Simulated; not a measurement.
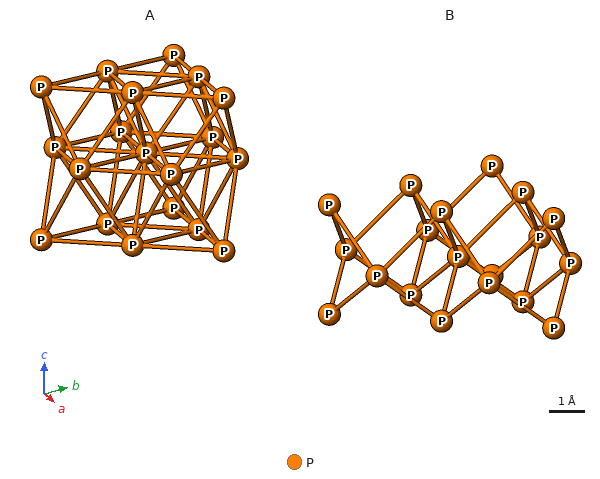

Two geometries of solid P (built on the samarium (9R)_166 type) (coarse preliminary run), drawn at one scale. One is the start of a relaxation, the other its converged end. A ball-and-stick model of the atoms within 4.2 Å of the atom that moves most (axes of the conventional cell (3 times the calculation's cell)), seen slightly off an axis. Lengths and directions refer to the drawn axes.

The calculation used DFT PBE, scalar-relativistic, plane waves, PAW. Settings: plane-wave cutoff 420 eV; k-point mesh 9 × 9 × 9; occupations gaussian; smearing width 0.1 eV; no spin polarisation; cell and atoms relaxed; force threshold 0.04 eV/Å; at most 70 steps.

Which geometry has the lower energy?

Structure B is the relaxed one. Case: samarium (9R) type (R-3m, No. 166). The largest moves relative to the cell, 0.15 Å, are those of P atoms. The drawn cell changes as follows: a = b 2.709 → 3.332 Å (+23.0 %), c 20.645 → 14.098 Å (−31.7 %); the volume changes by +3.3 %. Among the contacts that change: P–P 2.709 → 3.332 Å, P–P 2.834 → 2.416 Å, P–P 2.663 → 2.618 Å. Bond angles that change, for instance: P–P–P 61.1° → 79.0°. The space group stays R-3m (No. 166). Over 17 accepted moves (22 points after the start) the energy falls by 500 meV per atom. Largest force component: 0.33 eV/Å at the start, 0.0039 eV/Å at the end. Pressure: 0.50 GPa at the start and 0.12 GPa at the end. The line search rejected the trial steps at points 3, 4, 8 of the run. At 2 points the geometry stayed and the basis and grid were re-selected for the new cell (energy shift of 23.1 meV per atom at most each time). The run took of the order of 80 core-seconds on a shared host.
